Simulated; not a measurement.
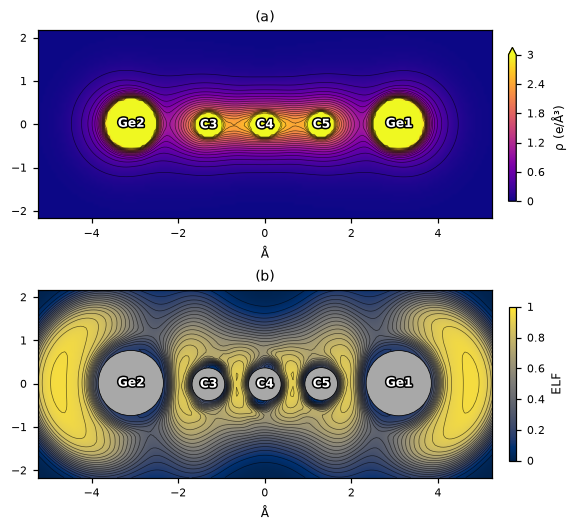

Figure 1: C₃Ge₂. (a) electron density; (b) electron localisation function on a plane that holds the molecular axis. Grey discs cover the atomic cores in the ELF map.

Geometry: PBE-D4/def2-SVP.

Level of theory: RKS PBE0-D4/def2-TZVP.

```yaml
atoms:
  - { symbol: Ge, position_ang: [-1.6360, -2.4081, 1.0503] }
  - { symbol: Ge, position_ang: [1.6373, 2.4187, -1.0232] }
  - { symbol: C, position_ang: [0.6819, 1.0150, -0.4500] }
  - { symbol: C, position_ang: [-0.0002, -0.0043, -0.0104] }
  - { symbol: C, position_ang: [-0.6830, -1.0214, 0.4333] }
```

Question: Read the bonding off the picture.

Answer:
- Atoms in the plane: Ge and C.
- C–C (1.30 Å): ρ at the midpoint is about 2.4 e/Å³; the ELF peaks at about 0.90 between the atoms; a short, multiple covalent bond.
- C–Ge (1.79 Å): ρ at the midpoint is about 1 e/Å³; the ELF peaks at about 0.85 in the valence shell of C, 0.6 Å from its nucleus, and is about 0.45 at the midpoint.

The PBE0-D4/def2-TZVP single point behind this (5 atoms in its input) needed 3 s (wall time) on 4 threads of Arm Neoverse V2. Command: `dft run in.yaml --threads 4 --pin off --events-out ev --progress --plain --max-ram 4787MiB`. The host was shared, and the program was a development build.
